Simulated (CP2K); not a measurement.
# C3H5OS− (SMILES CO/C=C\[S-]): GFN2-xTB

What is the energy change on altering one bond length of C3H5OS− at GFN2-xTB? 

The results are computed with CP2K 2026.2.

1 further run of the same task is left out (it didn't finish).

### 1 The structure to begin with

The species is C3H5OS− (10 atoms), meant as a singlet with charge -1. As SMILES, `CO/C=C\[S-]`. Geometry: relaxed at GFN2-xTB. This is one conformer, not always the lowest.

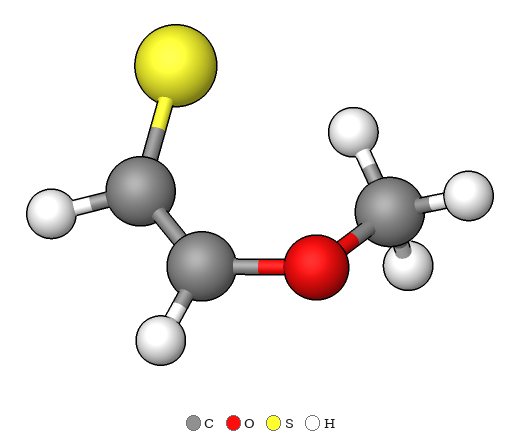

Viewed from a chosen angle; carbon grey, oxygen red, sulfur yellow, hydrogen white.

### 2 Energy and forces at GFN2-xTB

File job.inp:

```
&GLOBAL
 PROJECT job
 RUN_TYPE ENERGY_FORCE
 PRINT_LEVEL MEDIUM
&END GLOBAL

&FORCE_EVAL
 METHOD Quickstep
 &DFT
  CHARGE -1
  &QS
   METHOD XTB
   EPS_DEFAULT 1.0E-10
   &XTB
    GFN_TYPE TBLITE
    &TBLITE
     METHOD GFN2
    &END TBLITE
    CHECK_ATOMIC_CHARGES F
   &END XTB
  &END QS
  &POISSON
   PERIODIC NONE
   POISSON_SOLVER ANALYTIC
  &END POISSON
  &SCF
   SCF_GUESS ATOMIC
   EPS_SCF 1.0E-06
   MAX_SCF 150
   ADDED_MOS 8
   &DIAGONALIZATION
    ALGORITHM STANDARD
   &END DIAGONALIZATION
   &MIXING
    METHOD DIRECT_P_MIXING
    ALPHA 0.4
   &END MIXING
  &END SCF
  &PRINT
   &MOMENTS
    PERIODIC F
    REFERENCE COM
    MAX_MOMENT 1
   &END MOMENTS
   &MO ON
    ENERGIES T
    OCCUPATION_NUMBERS T
    NDIGITS 6
    &EACH
     QS_SCF 0
    &END EACH
    ADD_LAST NUMERIC
   &END MO
   &HIRSHFELD OFF
   &END HIRSHFELD
  &END PRINT
 &END DFT
 &SUBSYS
  &CELL
   ABC 12.5 11.4 10.4
   PERIODIC NONE
  &END CELL
  &COORD
   UNIT bohr
   C     -2.3895587    -1.3350915     0.2819093
   O     -0.6235151    -1.3892511    -1.7013960
   C      1.6649054    -0.1474175    -1.2319880
   C      2.2157039     1.8356233     0.2441337
   S      0.3834821     3.6880084     2.1810652
   H     -4.2268638    -1.8062947    -0.5351137
   H     -1.9092281    -2.7432209     1.7361859
   H     -2.4583825     0.5302194     1.1744837
   H      3.1398933    -1.0200364    -2.3650489
   H      4.2035635     2.3874611     0.2157878
  &END COORD
  &TOPOLOGY
   &CENTER_COORDINATES
   &END CENTER_COORDINATES
  &END TOPOLOGY
 &END SUBSYS
 &PRINT
  &FORCES ON
  &END FORCES
 &END PRINT
&END FORCE_EVAL
```

Command:

```
$ OMP_NUM_THREADS=1 cp2k.psmp -i job.inp -o job.out
```

Log:

```text
CP2K| version string:                                       CP2K version 2026.2
[...]
 GLOBAL| Method name                                                        CP2K
[...]
 GLOBAL| Run type                                                   ENERGY_FORCE
[...]
                             - Atoms:                                         10
[...]
                             - Spherical basis functions:                     30
[...]
 Number of electrons:                                                         30
[...]
  *** SCF run converged in    14 steps ***
[...]
  Fermi energy:                                                -0.04213676375886
[...]
 TB_DIPOLE| Moment [Debye]         -0.94208240      -3.34874616      -1.49191980
 TB_DIPOLE| Derivative [a.u.]       0.00000000       0.00000000       0.00000000
[...]
 ENERGY| Total FORCE_EVAL ( QS ) energy [hartree]            -16.460691078198742
 FORCES| Atomic forces [hartree/bohr]
 FORCES|   Atom     x               y               z               |f|
 FORCES|      1 -3.11081964E-04  9.31580850E-05  4.33147975E-04   5.41357170E-04
 FORCES|      2  1.91624665E-04  9.14020857E-05 -3.17286189E-04   3.81765476E-04
 FORCES|      3  9.67190605E-05 -1.30526102E-04 -8.00258188E-05   1.81096029E-04
 FORCES|      4 -2.68733856E-04  1.13473640E-04  1.43522048E-04   3.25104184E-04
 FORCES|      5  4.22130594E-05 -1.09015202E-04 -5.94873871E-05   1.31167854E-04
 FORCES|      6  1.12257625E-04  3.51815157E-07  5.85936271E-05   1.26629820E-04
 FORCES|      7 -3.19727709E-05  4.46566054E-05 -3.43993434E-05   6.48057506E-05
 FORCES|      8 -4.48723997E-06 -1.72058524E-04 -1.66187678E-04   2.39254290E-04
 FORCES|      9 -5.98290602E-05  3.69846745E-05  7.49802230E-05   1.02807667E-04
 FORCES|     10  2.33290481E-04  3.15729218E-05 -5.28574569E-05   2.41278280E-04
 FORCES| Sum    -8.74951153E-17  8.85996463E-17  1.74990231E-16
 FORCES| Total atomic force                                       2.14771677E-16
[...]
```

Run time: 0.29 s. Hardware: 1 thread of Arm Neoverse V1, shared host.

### 3 The distorted shape at the same level

File qs.inp:

```
&global
  project qs
  run_type ENERGY_FORCE
  print_level MEDIUM
&end global

&force_eval
  method QS
  &dft
    charge -1
    multiplicity 1
    &qs
      method XTB
      eps_default 1.0E-10
      &xtb
        gfn_type TBLITE
        &tblite
          method GFN2
        &end tblite
        check_atomic_charges F
      &end xtb
    &end qs
    &poisson
      periodic NONE
      poisson_solver ANALYTIC
    &end poisson
    &scf
      scf_guess ATOMIC
      eps_scf 1.0E-06
      max_scf 150
      added_mos 8
      &diagonalization
        algorithm STANDARD
      &end diagonalization
      &mixing
        method DIRECT_P_MIXING
        alpha 0.4
      &end mixing
    &end scf
    &print
      &moments
        periodic F
        reference COM
        max_moment 1
      &end moments
      &mo ON
        energies T
        occupation_numbers T
        ndigits 6
        &each
          qs_scf 0
        &end each
        add_last NUMERIC
      &end mo
      &hirshfeld OFF
      &end hirshfeld
    &end print
  &end dft
  &subsys
    &cell
      abc [angstrom] 13.4 11.4 10.4
      periodic NONE
    &end cell
    &coord
      UNIT bohr
      C     -0.5521931    -0.8638732     1.0989589
      O      1.2138505    -0.9180327    -0.8843465
      C      3.5022710     0.3238008    -0.4149385
      C      4.0530695     2.3068416     1.0611833
      S      2.2208477     4.1592267     2.9981147
      H     -4.2268638    -1.8062947    -0.5351137
      H     -0.0718625    -2.2720026     2.5532354
      H     -0.6210169     1.0014377     1.9915332
      H      4.9772589    -0.5488180    -1.5479994
      H      6.0409291     2.8586794     1.0328374
    &end coord
    &topology
      &center_coordinates
      &end center_coordinates
    &end topology
  &end subsys
  &print
    &forces ON
    &end forces
  &end print
&end force_eval
```

Command:

```
$ OMP_NUM_THREADS=1 cp2k.psmp -i qs.inp > qs.out 2>&1
```

Log:

```text
CP2K| version string:                                       CP2K version 2026.2
[...]
 GLOBAL| Method name                                                        CP2K
[...]
 GLOBAL| Run type                                                   ENERGY_FORCE
[...]
                             - Atoms:                                         10
[...]
                             - Spherical basis functions:                     30
[...]
 Number of electrons:                                                         30
[...]
  *** SCF run converged in    24 steps ***
[...]
  Fermi energy:                                                -0.15895875229813
[...]
 TB_DIPOLE| Moment [Debye]          3.81628417      -0.51216947       0.05887070
 TB_DIPOLE| Derivative [a.u.]       0.00000000       0.00000000       0.00000000
[...]
 ENERGY| Total FORCE_EVAL ( QS ) energy [hartree]            -16.339186388526130
 FORCES| Atomic forces [hartree/bohr]
 FORCES|   Atom     x               y               z               |f|
 FORCES|      1  4.16457100E-03  5.37072190E-03 -1.58585532E-02   1.72534639E-02
 FORCES|      2 -1.07211490E-02 -3.90021267E-03  2.33310570E-02   2.59710015E-02
 FORCES|      3 -3.68448848E-03  3.89054592E-03 -4.52063115E-03   7.01055696E-03
 FORCES|      4  2.95792081E-03 -3.31437494E-03 -3.94077140E-03   5.93835466E-03
 FORCES|      5 -1.64893138E-03 -4.78733092E-03 -4.21055915E-04   5.08082672E-03
 FORCES|      6  3.57736417E-02  7.90155041E-03  1.64707104E-02   4.01680500E-02
 FORCES|      7 -1.19682631E-02 -6.22428938E-03 -9.40889832E-03   1.64471416E-02
 FORCES|      8 -1.15184426E-02  5.53223415E-04 -5.81644556E-03   1.29155571E-02
 FORCES|      9 -1.19583235E-03  1.04068847E-03 -7.16746300E-04   1.73976227E-03
 FORCES|     10 -2.15902666E-03 -5.30522208E-04  8.81334402E-04   2.39156858E-03
 FORCES| Sum     1.82145965E-16  7.65446734E-17  8.60856525E-17
 FORCES| Total atomic force                                       2.15515612E-16
[...]
```

Run time: 0.3 s. Hardware: 1 thread of Arm Neoverse V1, shared host.

### 4 Summary of results

At GFN2-xTB:

| quantity | value |
| --- | --- |
| first shape: total energy | -16.46069 Eh |
| first shape: HOMO energy | -3.41 eV |
| first shape: LUMO energy | -0.25 eV |
| first shape: HOMO–LUMO gap | 3.16 eV |
| first shape: largest force on an atom | 0.028 eV/Å |
| distorted shape: total energy | -16.33919 Eh |
| distorted shape: HOMO energy | -4.51 eV |
| distorted shape: LUMO energy | -4.14 eV |
| distorted shape: HOMO–LUMO gap | 0.36 eV |
| distorted shape: largest force on an atom | 2.066 eV/Å |
| energy change with the C1–H6 bond stretched from 1.093 to 2.186 Å | 3.306 eV |

What this shows: With the C1–H6 bond stretched from 1.093 to 2.186 Å the energy rises by 3.31 eV (319 kJ/mol).
